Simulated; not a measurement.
# What MgI2 (model cell, started as fluorite) distorts into, part 2 of 2

Which phase does MgI2 (model cell, started as fluorite) fall into along its unstable mode, and how much energy does it gain?

DFT PBEsol, scalar-relativistic, plane waves, PAW.

So far, highest frequency on the path or at a solved wavevector (cm⁻¹): step 2 (phonons on a q mesh) 200. Also lowest frequency on the path (cm⁻¹): step 2 -96.0.

The structure was built from a prototype and need not be the compound's stable phase.

**6. Relaxation from the frozen mode**

Starting from the lowest point found, all atoms and the cell are let go, so that strain and other modes of the same symmetry can join in.

Contents of input.yaml:

```yaml
crystal:
  lattice:
    - [0.0, -3.7074529804, -3.7074529804]
    - [0.0, 3.7074529804, -3.7074529804]
    - [7.4149059608, 0.0, 0.0]
  atoms:
    - { symbol: Mg, position: [0.5, 0.5, 0.5] }
    - { symbol: Mg, position: [0.0, 0.0, 0.0] }
    - { symbol: I, position: [-0.0809180862, 0.5809180862, 0.75] }
    - { symbol: I, position: [0.5809180862, -0.0809180862, 0.25] }
    - { symbol: I, position: [0.0809180862, 0.4190819138, 0.25] }
    - { symbol: I, position: [0.4190819138, 0.0809180862, 0.75] }
kpoints:
  mp_grid: { grid: [6, 6, 4] }
hamiltonian:
  xc: pbesol
scf:
  occupations: { method: fixed }
output:
  forces: true
  stress: true
  eigenvalues: true
  write_density: true
  write_potential: true
  elf: true
  volumetric_format: npy
relax:
  adjacent_minimum: "off"
  f_tol: 0.002
  max_steps: 120
  cell: { stress_tol: 0.03 }
```

Command:

```console
dft run input.yaml --threads 4 --pin off --max-ram 7168MiB --backend cpu --events-out ev --progress --plain --runs-dir out
```

Numbers of over 12 decimals in the logs are rounded to 6 here.

What it wrote:

```text
[...]
Crystal: 6 atoms, lattice volume = 203.839 Å³
Basis set: ecut = 420 eV, 4001 PW (Γ), exchange–correlation on 72×72×100 points (8 copies of the dense FFT grid, shifted against one another)
Bands: 53, of which v1, the nominal top of the filled ones, is band 44 counted from 1 (43 counted from 0)
Symmetry: 8 space group operations
[...]
k-points: 39 of 144
[...]
SCF iter   1: F=—  HF=-33557.611513 eV  |F-HF|=—  |Δ(HF+E_count)|=         —  Δρ=2.24e-3  dr2=7.85e-3  ethr=1.77e-3  ⟨swp⟩=5.3  Hψ=7326  notcnv=0  defer=268
[...]
SCF iter   6: F=-33557.610397 eV  HF=-33557.610397 eV  |F-HF|=1.52e-7  |Δ(HF+E_count)|=   7.52e-7  Δρ=4.50e-6  dr2=8.12e-8  ethr=1.14e-10  ⟨swp⟩=22.7  Hψ=18651  notcnv=0
SCF 1 converged in 6 iterations: F = -33557.610397 eV  dr2 = 8.12e-8
[...]
relax step   1: F+E_penalty+E_count = -33557.61039672 eV  Δ(F+E_penalty+E_count) = +0.000e0 eV  max|allowed force component| = 3.727e-2 eV/Å  Δτ_max = 0.0000 Å  P = +0.777 GPa  Ω = 203.839 Å³  (6 SCF iters, dr2 threshold 1.00e-7 eV, accepted)
Crystal: 6 atoms, lattice volume = 208.775 Å³
Basis set: ecut = 420 eV, 4075 PW (Γ), exchange–correlation on 72×72×100 points (8 copies of the dense FFT grid, shifted against one another)
[...]
iter 1 solved again at ethr=9.04e-6 eV; its pass at ethr=3.10e-3 eV (dr2=7.95e-3 eV) is discarded
[...]
SCF iter   5: F=-33557.812091 eV  HF=-33557.812090 eV  |F-HF|=9.41e-7  |Δ(HF+E_count)|=   7.43e-6  Δρ=1.13e-5  dr2=4.12e-7  ethr=6.82e-10  ⟨swp⟩=19.1  Hψ=19526  notcnv=0
SCF 2 converged in 5 iterations: F = -33557.812091 eV  dr2 = 4.12e-7
[...]
relax step   2: F+E_penalty+E_count = -33557.81209075 eV  Δ(F+E_penalty+E_count) = -2.017e-1 eV  max|allowed force component| = 1.676e-1 eV/Å  Δτ_max = 0.0090 Å  P = +0.025 GPa  Ω = 208.775 Å³  energy of the carried Pulay correction = -5.426e-4 eV  (5 SCF iters, dr2 threshold 6.00e-7 eV, accepted)
Crystal: 6 atoms, lattice volume = 212.958 Å³
Basis set: ecut = 420 eV, 4155 PW (Γ), exchange–correlation on 72×72×100 points (8 copies of the dense FFT grid, shifted against one another)
[...]
SCF iter   6: F=-33557.870361 eV  HF=-33557.870361 eV  |F-HF|=5.09e-8  |Δ(HF+E_count)|=   1.37e-6  Δρ=5.02e-6  dr2=8.41e-8  ethr=6.82e-10  ⟨swp⟩=20.8  Hψ=19004  notcnv=0
SCF 3 converged in 6 iterations: F = -33557.870361 eV  dr2 = 8.41e-8
relax step   3: F+E_penalty+E_count = -33557.87036143 eV  Δ(F+E_penalty+E_count) = -5.827e-2 eV  max|allowed force component| = 8.582e-2 eV/Å  Δτ_max = 0.0808 Å  P = -0.007 GPa  Ω = 212.958 Å³  energy of the carried Pulay correction = -9.923e-4 eV  (6 SCF iters, dr2 threshold 6.00e-7 eV, accepted)
[...]
relax step   4: F+E_penalty+E_count = -33557.88869778 eV  Δ(F+E_penalty+E_count) = -1.834e-2 eV  max|allowed force component| = 4.557e-2 eV/Å  Δτ_max = 0.1033 Å  P = +0.277 GPa  Ω = 216.156 Å³  energy of the carried Pulay correction = -1.330e-3 eV  (6 SCF iters, dr2 threshold 4.60e-7 eV, accepted)
[...]
relax step   5: F+E_penalty+E_count = -33557.89284165 eV  Δ(F+E_penalty+E_count) = -4.144e-3 eV  max|allowed force component| = 7.421e-4 eV/Å  Δτ_max = 0.0132 Å  P = -0.059 GPa  Ω = 218.790 Å³  energy of the carried Pulay correction = -1.605e-3 eV  (5 SCF iters, dr2 threshold 4.99e-7 eV, accepted)
[...]
relax step   6: F+E_penalty+E_count = -33557.89331598 eV  Δ(F+E_penalty+E_count) = -4.743e-4 eV  max|allowed force component| = 4.218e-4 eV/Å  Δτ_max = 0.0053 Å  P = +0.001 GPa  Ω = 217.813 Å³  energy of the carried Pulay correction = -1.503e-3 eV  (5 SCF iters, dr2 threshold 3.16e-8 eV, accepted)
Basis set: ecut = 420 eV, 4279 PW (Γ), exchange–correlation on 80×80×96 points (8 copies of the dense FFT grid, shifted against one another)
[...]
SCF iter   8: F=-33557.895302 eV  HF=-33557.895302 eV  |F-HF|=2.18e-11  |Δ(HF+E_count)|=  1.89e-10  Δρ=4.65e-8  dr2=5.50e-12  ethr=1.00e-12  ⟨swp⟩=19.1  Hψ=15315  notcnv=0
SCF 7 converged in 8 iterations: F = -33557.895302 eV  dr2 = 5.50e-12
relax step   7: F+E_penalty+E_count = -33557.89530182 eV  Δ(F+E_penalty+E_count) = -1.986e-3 eV  max|allowed force component| = 4.681e-4 eV/Å  Δτ_max = 0.0000 Å  P = +0.014 GPa  Ω = 217.813 Å³  stress off target by 2.67e-2 GPa  SCF on the basis re-selected at this cell (its energy is not comparable with the rows above)  (8 SCF iters)
basis re-selected at this cell: Δ(F+E_penalty+E_count) = -1.986e-3 eV, ΔP = +0.013 GPa vs the last step (what re-selecting the basis moved, of the pressure what is left beyond the Pulay correction that the steps carried, after the strain that the cell walked since its last selection, with what the two solves' SCF thresholds leave and, on support functions, any second-order correction that the steps lacked; it is no measure of the basis error at this ecutwfc). The dense FFT grid was sized anew with the basis: this SCF ran on 40×40×48 points, the steps before it on 36×36×50, so part of this shift can come from that change (see relax.cell in the input reference). [rest of the remark cut]
SCF converged after 8 iterations
Free energy (F): -33557.895302 eV
[...]
Internal energy: -33557.895302 eV  (E = F + TS)
E sigma→0 (E₀):  -33557.895302 eV
Fermi energy:    5.109418 eV
[...]
--- Forces (eV/Å), atoms counted from 1 ---
  atom   1  Mg     0.00000000     0.00000000     0.00000000
  atom   2  Mg     0.00000000    -0.00000000     0.00000000
  atom   3  I     -0.00000000     0.00046806     0.00000000
  atom   4  I     -0.00000000    -0.00046806     0.00000000
  atom   5  I      0.00000000    -0.00046806     0.00000000
  atom   6  I      0.00000000     0.00046806     0.00000000
  max |Σ_I F_I| component: 1.30e-18 eV/Å
--- Stress (GPa, compression-positive) ---
        0.000797      -0.000000      -0.000000
       -0.000000       0.026667      -0.000000
       -0.000000      -0.000000       0.013790
  P = ⅓ Tr σ = 0.0138 GPa (0.138 kbar)
--- Band table (eV; the first three rows and the last of 39) ---
  k-point 0: bands = [... 40 lower, 4.2717, 4.3881, 4.4208, 4.6483, 6.3784, 7.4991, 7.8084, 7.9109, ... 5 higher]
  k-point 1: bands = [... 40 lower, 3.6191, 4.1267, 4.5314, 4.5872, 6.7466, 7.0818, 7.8645, 8.2635, ... 5 higher]
  k-point 2: bands = [... 40 lower, 3.8107, 3.8107, 4.5893, 4.5893, 6.8344, 6.8344, 8.2850, 8.2850, ... 5 higher]
  k-point 38: bands = [... 40 lower, 4.3389, 4.3389, 4.6949, 4.6949, 7.4265, 7.4265, 9.6153, 9.6153, ... 5 higher]
--- Relaxed structure (6 steps of the walk, 6 accepted, 1 SCFs on fresh bases) ---
  F+E_penalty+E_count = -33557.89530182 eV   max|allowed force component| = 4.681e-4 eV/Å   (the final SCF, on the basis selected at the relaxed cell)
  cell:  # Å, volume = 217.8131 Å³
    - [0.0, -4.092530, -3.830637]
    - [0.0, 4.092530, -3.830637]
    - [6.946900, 0.0, 0.0]
  atoms:
    - { symbol: Mg, position: [0.500000, 0.500000, 0.500000] }
    - { symbol: Mg, position: [3.1193445296050595e-19, -3.1193445296050595e-19, 0] }
    - { symbol: I, position: [-0.104473, 0.604473, 0.75] }
    - { symbol: I, position: [0.604473, -0.104473, 0.250000] }
    - { symbol: I, position: [0.104473, 0.395527, 0.250000] }
    - { symbol: I, position: [0.395527, 0.104473, 0.75] }
```

Wall time 30 s (4 threads of Intel Xeon Platinum 8488C (Sapphire Rapids), shared host); peak memory 0.86 GiB.

The steps of the relaxation:

```tsv
step	energy less that of the first step (eV)	largest force component (eV/Å)	pressure (GPa)	volume (Å³)
1	0.0000	0.0373	0.78	203.84
2	-0.2017	0.1676	0.03	208.78
3	-0.2600	0.0858	-0.01	212.96
4	-0.2783	0.0456	0.28	216.16
5	-0.2824	0.0007	-0.06	218.79
6	-0.2829	0.0004	0.00	217.81
7*	-0.2849	0.0005	0.01	217.81
```

Relaxation steps marked * repeat the geometry before them on a plane-wave basis chosen anew for their cell, so energy and pressure can jump there.

Forces are held to the 8 operations that the run works with; a distortion that breaks them can't arise in this run.

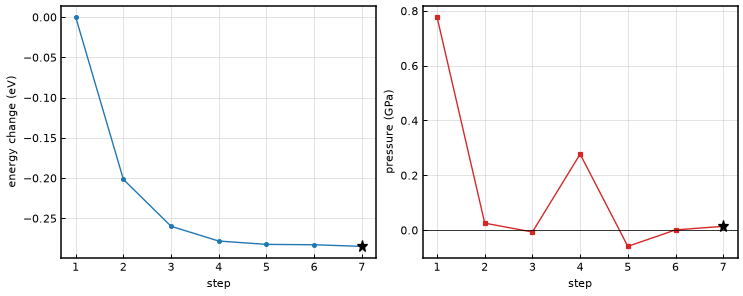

Energy and pressure along the relaxation. Stars mark steps on a basis chosen anew.

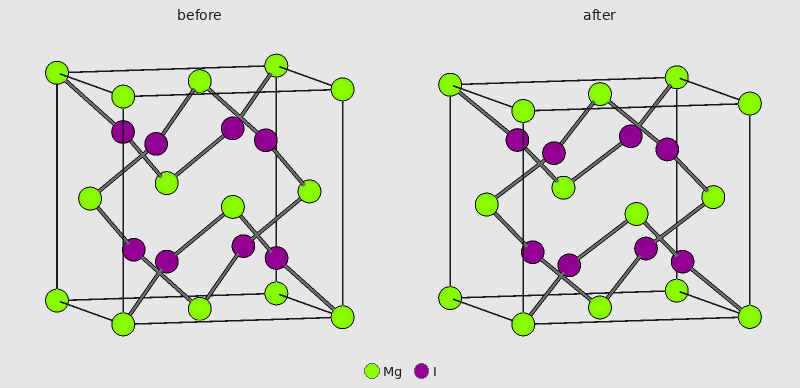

The structure before and after the relaxation, drawn at the same scale. Bonds to atoms that aren't drawn are left out.

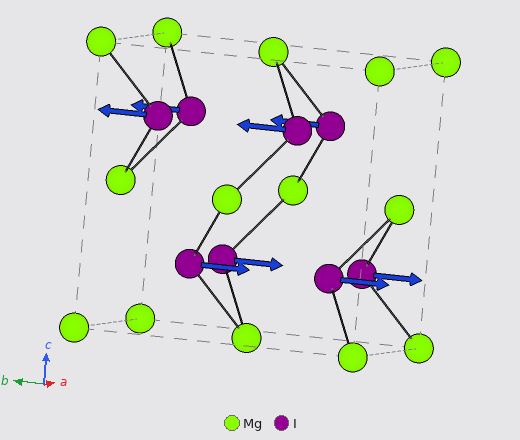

Displacements in the relaxation, exaggerated, measured against the changing cell; the longest in the cell stands for 0.19 Å. Bonds to atoms that aren't drawn are left out. Some periodic images of atoms are drawn too.

```tsv
conventional cell, symmetrised	before	after	change
a (Å)	7.415	7.661	+3.3 %
b (Å)	7.415	8.185	+10.4 %
c (Å)	7.415	6.947	-6.3 %
volume (Å³/atom)	33.97	36.30	+6.9 %
```

The atoms that moved most (Å, as changes of fractional coordinates times the final cell):

```tsv
atom	dx	dy	dz	length
I3	0.000	0.193	0.000	0.193
I4	0.000	-0.193	0.000	0.193
I6	0.000	0.193	0.000	0.193
I5	0.000	-0.193	0.000	0.193
```

Final coordinates:

```xyz
6
Lattice="0.0000 -4.0925 -3.8306 0.0000 4.0925 -3.8306 6.9469 0.0000 0.0000" Properties=species:S:1:pos:R:3 pbc="T T T"
Mg    3.4735    0.0000   -3.8306
Mg    0.0000    0.0000    0.0000
I     5.2102    2.9014   -1.9153
I     1.7367   -2.9014   -1.9153
I     1.7367    1.1911   -1.9153
I     5.2102   -1.1911   -1.9153
```

This step gave:

- pressure: 0.01375 GPa
- gap on the k-mesh: 1.269 eV
- volume per atom: 36.30 Å³

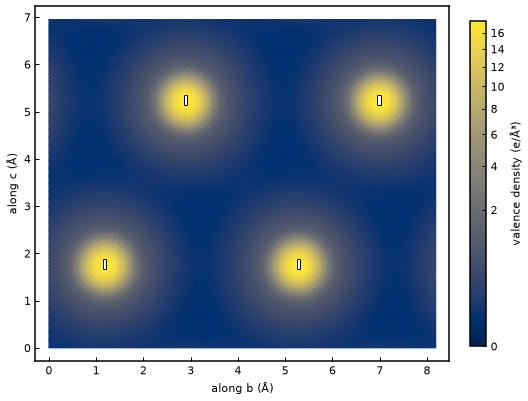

Valence density in the bc plane of the conventional cell at fractional x = 0.250, with atoms of I within 0.2 Å of it. It is the smooth field of the valence electrons, not physical close to the nuclei. The colour scale is stretched toward low values.

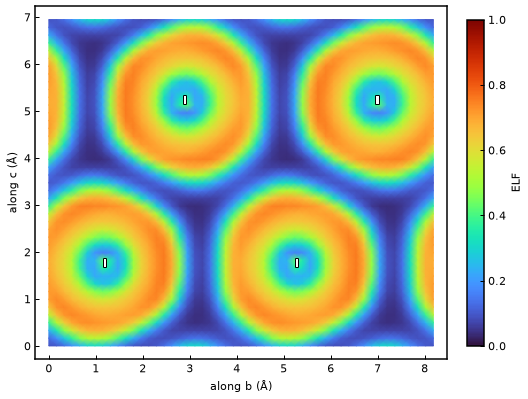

ELF in the bc plane of the conventional cell at fractional x = 0.250, with atoms of I within 0.2 Å of it. It is the smooth field of the valence electrons, not physical close to the nuclei.

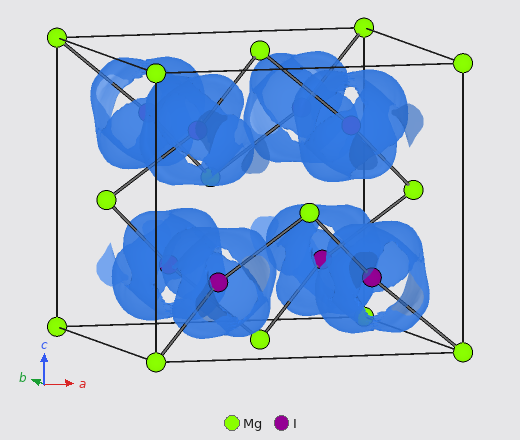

Surface of ELF = 0.73. Bonds to atoms that aren't drawn are left out.

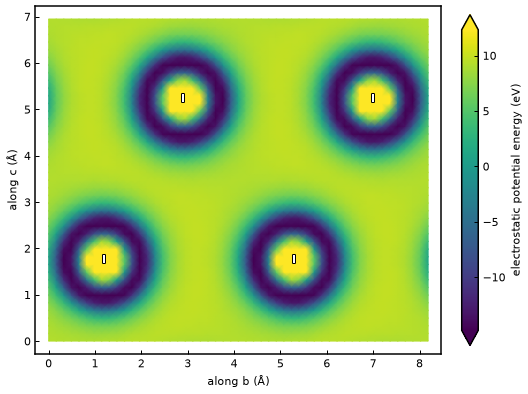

Electrostatic potential energy in the bc plane of the conventional cell at fractional x = 0.250, with atoms of I within 0.2 Å of it. With pseudopotentials it is smooth inside the atoms' cores, unlike the true potential.

The distorted start has space group Cmce; the relaxation ends in Cmce.

**7. The new phase in its own primitive cell**

The relaxed structure is symmetrised, reduced to its primitive cell and relaxed tightly, as its phonons need.

Contents of input.yaml:

```yaml
crystal:
  lattice:
    - [3.8306365102, -4.0925304286, 0.0]
    - [3.8306365102, 4.0925304286, 0.0]
    - [0.0, 0.0, 6.9469004659]
  atoms:
    - { symbol: Mg, position: [0.5, 0.5, 0.5] }
    - { symbol: Mg, position: [0.0, 0.0, 0.0] }
    - { symbol: I, position: [0.6044730326, 0.8955269674, 0.25] }
    - { symbol: I, position: [0.8955269674, 0.6044730326, 0.75] }
    - { symbol: I, position: [0.3955269674, 0.1044730326, 0.75] }
    - { symbol: I, position: [0.1044730326, 0.3955269674, 0.25] }
kpoints:
  mp_grid: { grid: [6, 6, 4] }
hamiltonian:
  xc: pbesol
scf:
  occupations: { method: fixed }
output:
  forces: true
  stress: true
  eigenvalues: true
relax:
  adjacent_minimum: "off"
  f_tol: 0.001
  max_steps: 60
  cell: { stress_tol: 0.01 }
```

What it wrote:

```text
[...]
Crystal: 6 atoms, lattice volume = 217.813 Å³
Basis set: ecut = 420 eV, 4279 PW (Γ), exchange–correlation on 80×80×96 points (8 copies of the dense FFT grid, shifted against one another)
Bands: 53, of which v1, the nominal top of the filled ones, is band 44 counted from 1 (43 counted from 0)
Symmetry: 8 space group operations
[...]
k-points: 39 of 144
[...]
cell:  # Å, volume = 218.1468 Å³
    - [3.832046, -4.099000, 0]
    - [3.832046, 4.099000, 0]
    - [0, 0, 6.944010]
  atoms:
    - { symbol: Mg, position: [0.5, 0.5, 0.500000] }
    - { symbol: Mg, position: [0, 0, 0] }
    - { symbol: I, position: [0.604742, 0.895258, 0.250000] }
    - { symbol: I, position: [0.895258, 0.604742, 0.750000] }
    - { symbol: I, position: [0.395258, 0.104742, 0.750000] }
    - { symbol: I, position: [0.104742, 0.395258, 0.250000] }
[key lines of the parts left out:]
SCF converged after 7 iterations
Free energy (F): -33557.895336 eV
Fermi energy:    5.092576 eV
P = ⅓ Tr σ = -0.0037 GPa (-0.037 kbar)
```

The job ended after 16 s (4 threads; peak memory 0.83 GiB).

Step by step:

```tsv
step	energy less that of the first step (eV)	largest force component (eV/Å)	pressure (GPa)	volume (Å³)
1	0.0000	0.0005	0.01	217.81
2	0.0000	0.0001	-0.01	218.10
3	0.0000	0.0005	0.00	218.15
4*	0.0000	0.0005	0.00	218.15
```

Relaxation steps marked * repeat the geometry before them on a plane-wave basis chosen anew for their cell, so energy and pressure can jump there.

Forces are held to the 8 operations that the run works with; a distortion that breaks them can't arise in this run.

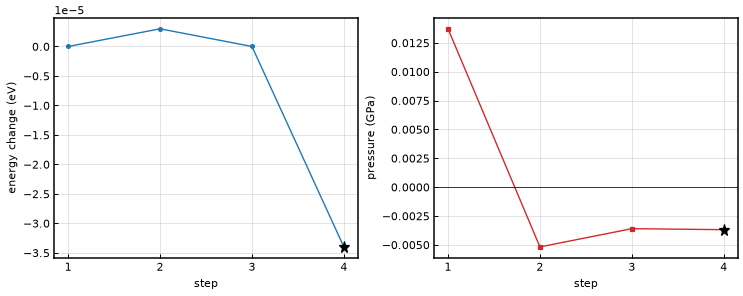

Energy and pressure along the relaxation. Stars mark steps on a basis chosen anew.

```tsv
conventional cell, symmetrised	before	after	change
a (Å)	7.661	7.664	+0.0 %
b (Å)	8.185	8.198	+0.2 %
c (Å)	6.947	6.944	-0.0 %
volume (Å³/atom)	36.30	36.36	+0.2 %
```

Final coordinates:

```xyz
6
Lattice="3.8320 -4.0990 0.0000 3.8320 4.0990 0.0000 0.0000 0.0000 6.9440" Properties=species:S:1:pos:R:3 pbc="T T T"
Mg    3.8320    0.0000    3.4720
Mg    0.0000    0.0000    0.0000
I     5.7481    1.1908    1.7360
I     5.7481   -1.1908    5.2080
I     1.9160   -1.1908    5.2080
I     1.9160    1.1908    1.7360
```

This step gave:

```yaml
pressure: -0.003690 GPa
gap_on_the_k_mesh: 1.268 eV
volume_per_atom: 36.36 Å³
direct_gap_on_mesh: 1.585 eV
```

The largest force component left is 0.50 meV/Å and the pressure is -0.004 GPa, within the tolerances set. The cell now holds 36.36 Å³/atom.

**8. Results**

```yaml
unstable_mode_of_the_parent: q = (0, -0.5, -0.5), 62i cm⁻¹
depth_at_the_lowest_point_sampled: 76.4 meV/atom
largest_atomic_shift_at_that_point: 0.6 Å
space_group_reached_within_0p01_a: Cmce
energy_gained_over_the_parent_first_relaxation_on_the_mesh_of_the_frozen_mode: 124 meV/atom
volume_per_atom_phase_reached: 36.4 Å³
gap_on_the_k_mesh_phase_reached: 1.27 eV
```

Along this mode the structure falls into Cmce, 124 meV/atom below the parent. At the parent's cell the well is 76.41 meV/atom deep on the steps tried, with its lowest point at a shift of 0.6 Å. That is the last step tried, so the steps alone don't bracket the bottom of the well. Relaxing atoms and cell changes the gain by +47.48 meV/atom against the lowest step (energies at zero smearing). The modes of the phase reached were not computed on this path. Of the 4 patterns followed to their end from this parent, this one ends 225 meV/atom above the lowest, Pnnm. Each path keeps the symmetry of its pattern, so a lower phase may lie along a pattern not tried. The program warns that the interpolation holds no quadrupole term, so branches close to Γ can be off in this crystal. Spin-orbit coupling is left out, which can matter for the heavy elements here. The starting cell was built on a prototype and not taken from a measurement, so the phase need not exist.

[Logs are printed without paths, hosts, clocks, repeated set-up lines and the standing remarks that a program may print on its own settings, such as how far it seeks lower states.]

[Hosts, paths, dates, database ids (printed as entryN), source tags and the programs' standing remarks are cut or masked in the printed files.]
